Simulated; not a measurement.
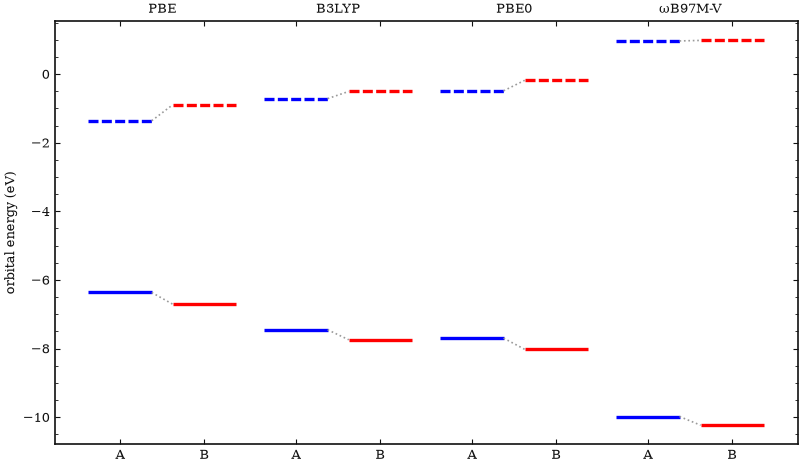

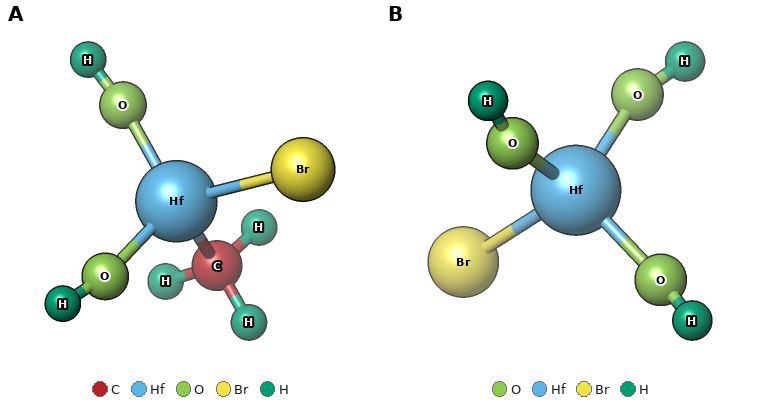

One change: A, CH₅BrHfO₂ (SMILES [CH3][Hf]([OH])([OH])[Br]), becomes B, HfH₃O₃Br (SMILES [OH][Hf]([OH])([OH])[Br]). CH₃ on Hf is replaced by OH. HOMO (solid) and LUMO (dashed) computed in def2-TZVPP at PBE0-D4/def2-TZVP geometries, both minima by their frequencies, gas phase. Empty levels above zero depend strongly on the basis.

**What does the change do to HOMO and LUMO?**

PBE: the HOMO falls by 0.34 eV, the LUMO rises by 0.47 eV, and the separation goes from 5.00 to 5.82 eV. B3LYP: the HOMO falls by 0.29 eV, the LUMO rises by 0.21 eV, and the separation goes from 6.74 to 7.24 eV. PBE0: the HOMO falls by 0.33 eV, the LUMO rises by 0.31 eV, and the separation goes from 7.21 to 7.84 eV. ωB97M-V: the HOMO falls by 0.25 eV, the LUMO rises by 0.02 eV, and the separation goes from 10.95 to 11.22 eV.

**Do the functionals agree on the effect?**

They agree on the direction for both levels; the HOMO shift lies between −0.34 and −0.25 eV and the LUMO shift between 0.02 and 0.47 eV, while the separations themselves differ by up to 5.9 eV between functionals.

Caveats: core potentials past krypton; spin-orbit coupling is left out, and with Hf it can shift these values.
